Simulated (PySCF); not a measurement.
**Run report: C₃H₄F₃, geometry relaxation**

C₃H₄F₃, multiplicity 2, SMILES C[CH]C(F)(F)F, computed with PBE0-D3(BJ)/def2-SVP geometry optimisation, gas phase (PySCF 2.14.0).

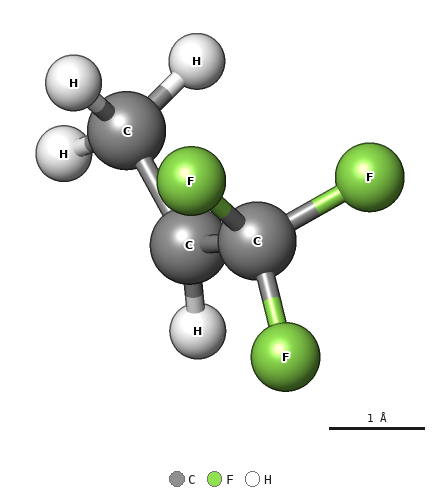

**Figure 1.** The structure as given in the input (ball-and-stick view, seen at a tilt). Bond lengths as drawn: C–C 1.47 Å, C–F 1.34 to 1.36 Å and C–H 1.07 to 1.10 Å.

The input
```
{"job": {"xc": "PBE0", "basis": "def2-SVP", "d3": "d3bj", "grid": 1, "kind": "geom"}, "charge": 0, "multiplicity": 2}
C     -1.322324     0.178656     0.158523
C     -0.025412    -0.407397    -0.200234
C      1.221885     0.279727     0.176712
F      1.467809     1.389693    -0.577923
F      2.304152    -0.499017     0.039749
F      1.219774     0.726893     1.449850
H     -1.312853     0.535688     1.190649
H     -1.538029     1.058652    -0.461944
H     -2.124868    -0.539356     0.017312
H      0.067964    -1.271606    -0.830528
```

The first line tells a small driver script what to run in PySCF; the rest is the geometry in Å.

Machine: 1 CPU thread, shared host.

Launched with:
```bash
OMP_NUM_THREADS=1 python <driver script> task.json out
```

Output
```
step   0  E = -415.48105795  max force = 0.021764
step   1  E = -415.48203927  max force = 0.012488
step   2  E = -415.48220862  max force = 0.002970
step   3  E = -415.48229244  max force = 0.002083
step   4  E = -415.48229812  max force = 0.001346
step   5  E = -415.48231523  max force = 0.000463
step   6  E = -415.48231736  max force = 0.000147
optimisation converged
```

Trajectory as extended XYZ (Å, eV, eV/Å), 7 frames, from step=0 to step=6
```
10
Properties=species:S:1:pos:R:3:forces:R:3 step=0 energy=-11305.81545
C    -1.3223    0.1787    0.1585    0.1395   0.0546  -0.0822
C    -0.0254   -0.4074   -0.2002    0.1752   0.4052   0.4351
C     1.2219    0.2797    0.1767    1.1191   0.7671   0.0726
F     1.4678    1.3897   -0.5779   -0.3634  -0.4854   0.1433
F     2.3041   -0.4990    0.0398   -0.3414  -0.0551  -0.0303
F     1.2198    0.7269    1.4499   -0.2736  -0.2575  -0.2540
H    -1.3129    0.5357    1.1906   -0.0707   0.0556   0.3378
H    -1.5380    1.0587   -0.4619   -0.1132   0.2389  -0.2056
H    -2.1249   -0.5394    0.0173   -0.3718  -0.2094   0.0043
H     0.0680   -1.2716   -0.8305    0.1002  -0.5140  -0.4212
10
Properties=species:S:1:pos:R:3:forces:R:3 step=1 energy=-11305.84216
C    -1.3127    0.1404    0.1698   -0.0543   0.0575  -0.0617
C     0.0063   -0.4123   -0.1975    0.1486  -0.0568  -0.0238
C     1.2430    0.3292    0.1709   -0.6421  -0.4008   0.1338
F     1.2733    1.5307   -0.4168    0.2253   0.2595  -0.0956
F     2.3399   -0.3381   -0.1741    0.1663   0.0756  -0.0215
F     1.2871    0.5500    1.4962    0.1773   0.0619   0.0025
H    -1.3173    0.4966    1.2125   -0.0178  -0.0088   0.0102
H    -1.5609    1.0173   -0.4616   -0.0191  -0.0193   0.0251
H    -2.1165   -0.5969    0.0394    0.0127  -0.0050   0.0149
H     0.1219   -1.2630   -0.8737    0.0032   0.0362   0.0161
10
Properties=species:S:1:pos:R:3:forces:R:3 step=2 energy=-11305.84676
C    -1.3306    0.1372    0.1658    0.0596   0.0782   0.0223
C     0.0016   -0.3970   -0.1900    0.0915  -0.0164  -0.0260
C     1.2465    0.3290    0.1749   -0.0412   0.0247   0.1499
F     1.3204    1.5345   -0.4134   -0.0901   0.1075  -0.0713
F     2.3394   -0.3441   -0.1787    0.0453  -0.1527  -0.0724
F     1.3290    0.5558    1.4975   -0.0890  -0.0226  -0.0099
H    -1.3519    0.4909    1.2094   -0.0086   0.0023   0.0086
H    -1.5929    1.0093   -0.4652   -0.0007  -0.0068   0.0047
H    -2.1188   -0.6154    0.0306    0.0150  -0.0140   0.0041
H     0.1213   -1.2461   -0.8659    0.0182  -0.0001  -0.0099
10
Properties=species:S:1:pos:R:3:forces:R:3 step=3 energy=-11305.84904
C    -1.3180    0.1408    0.1665   -0.0365  -0.0376  -0.0217
C     0.0046   -0.4103   -0.1984   -0.0103   0.1071   0.0557
C     1.2354    0.3272    0.1760    0.0799  -0.0349   0.0327
F     1.2966    1.5364   -0.4121   -0.0430   0.0065   0.0039
F     2.3358   -0.3387   -0.1752    0.0409  -0.0359  -0.0124
F     1.3035    0.5514    1.4998   -0.0331  -0.0067  -0.0520
H    -1.3298    0.4937    1.2107    0.0093  -0.0076  -0.0048
H    -1.5757    1.0156   -0.4622    0.0050  -0.0052  -0.0048
H    -2.1139   -0.6045    0.0365   -0.0148   0.0003   0.0053
H     0.1256   -1.2575   -0.8765    0.0025   0.0140  -0.0019
10
Properties=species:S:1:pos:R:3:forces:R:3 step=4 energy=-11305.84920
C    -1.3227    0.1403    0.1663    0.0148   0.0138   0.0103
C     0.0056   -0.3998   -0.1944   -0.0221  -0.0534  -0.0362
C     1.2425    0.3270    0.1762   -0.0692  -0.0059   0.0359
F     1.3019    1.5369   -0.4116    0.0494  -0.0134   0.0093
F     2.3372   -0.3484   -0.1794   -0.0161   0.0590   0.0210
F     1.3091    0.5495    1.4995    0.0482   0.0033  -0.0264
H    -1.3393    0.4932    1.2104   -0.0002   0.0010  -0.0008
H    -1.5848    1.0125   -0.4638   -0.0020  -0.0011  -0.0019
H    -2.1130   -0.6111    0.0351    0.0036  -0.0019   0.0013
H     0.1275   -1.2460   -0.8733   -0.0065  -0.0013  -0.0125
10
Properties=species:S:1:pos:R:3:forces:R:3 step=5 energy=-11305.84966
C    -1.3221    0.1399    0.1661    0.0015   0.0026   0.0031
C     0.0046   -0.4024   -0.1965    0.0018  -0.0068  -0.0035
C     1.2404    0.3267    0.1770   -0.0004   0.0008   0.0238
F     1.3021    1.5372   -0.4089    0.0001   0.0063  -0.0052
F     2.3376   -0.3438   -0.1779   -0.0020  -0.0009  -0.0021
F     1.3095    0.5486    1.4999   -0.0001  -0.0061  -0.0074
H    -1.3366    0.4929    1.2101    0.0006   0.0007  -0.0009
H    -1.5836    1.0125   -0.4639   -0.0020  -0.0015  -0.0014
H    -2.1138   -0.6101    0.0360    0.0008  -0.0008   0.0016
H     0.1260   -1.2475   -0.8769   -0.0004   0.0056  -0.0079
10
Properties=species:S:1:pos:R:3:forces:R:3 step=6 energy=-11305.84972
C    -1.3220    0.1398    0.1659    0.0006   0.0001   0.0016
C     0.0047   -0.4020   -0.1978   -0.0010  -0.0008   0.0027
C     1.2401    0.3266    0.1780    0.0061  -0.0017   0.0074
F     1.3021    1.5382   -0.4061   -0.0029   0.0019   0.0030
F     2.3375   -0.3431   -0.1781    0.0013  -0.0028  -0.0021
F     1.3092    0.5456    1.5011   -0.0029  -0.0018  -0.0039
H    -1.3357    0.4932    1.2098    0.0010   0.0006  -0.0011
H    -1.5846    1.0119   -0.4643   -0.0021  -0.0013  -0.0014
H    -2.1134   -0.6108    0.0369   -0.0002  -0.0008   0.0013
H     0.1262   -1.2454   -0.8804    0.0002   0.0065  -0.0076
```

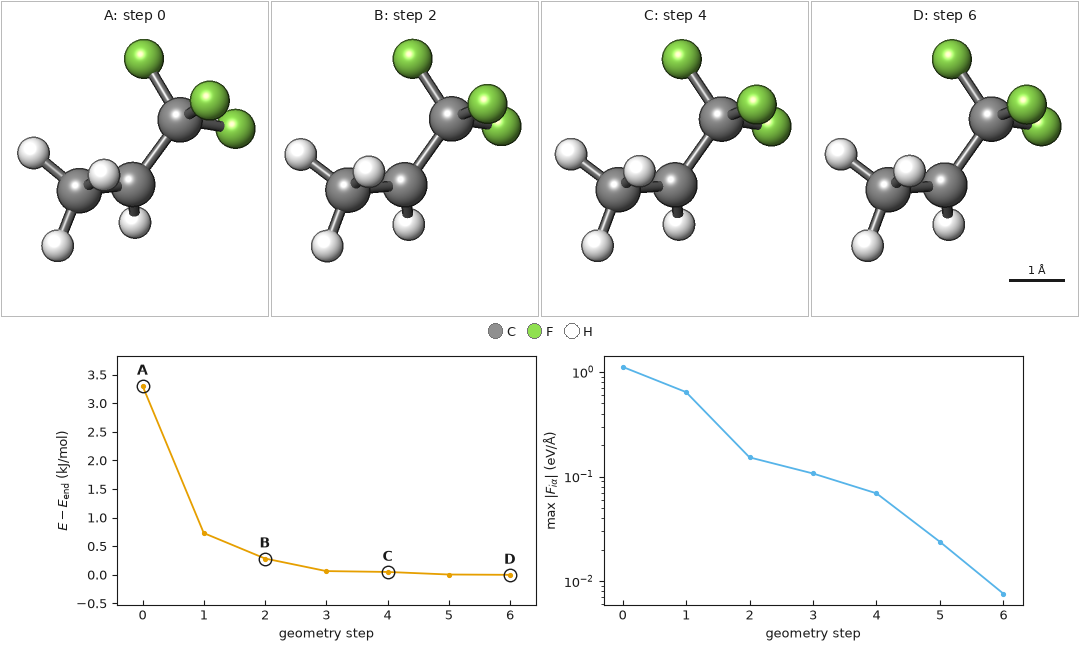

**Figure 2.** Frames of the relaxation (ball-and-stick view, seen at a tilt) above the curves, on which the letters mark them (steps are counted from 0).

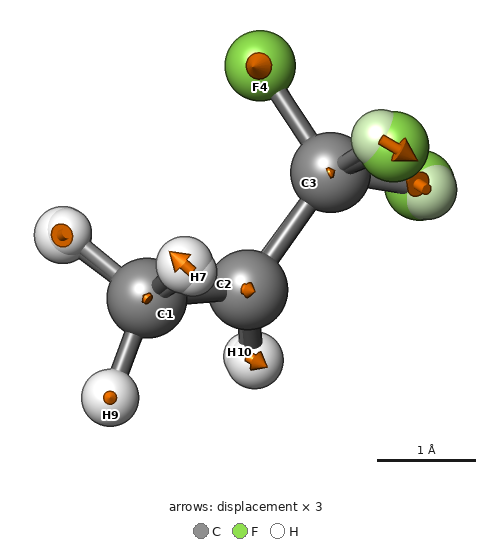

**Figure 3.** Start (faint) and end (solid) with the displacements as orange arrows, magnified 3 times (ball-and-stick view, seen at a tilt). The two geometries are laid on each other by the best rigid fit. Over 6 geometry steps the energy falls by 3.31 kJ/mol. Largest force component: 1.1 eV/Å at the start, 0.0076 eV/Å at the end. The atom that moves furthest after the best rigid fit is F6 (0.15 Å). By element the largest moves are F 0.15 Å, H 0.11 Å, C 0.05 Å. Distances before and after: C3–F4 1.365 → 1.346 Å, C2–H10 1.074 → 1.092 Å, C1–C2 1.468 → 1.478 Å, C1–H7 1.092 → 1.102 Å. (Atoms are counted from 1 in the order of the input.)

Results in brief

- outcome: converged
- total energy: −415.482317 hartree
- ⟨S²⟩: 0.754
- dipole moment: 2.38 D
- point group: C1
- wall time: 38 s
- peak memory: 0.43 GiB

Hardware used: one thread of Arm Neoverse V1. The machine was shared with other jobs.
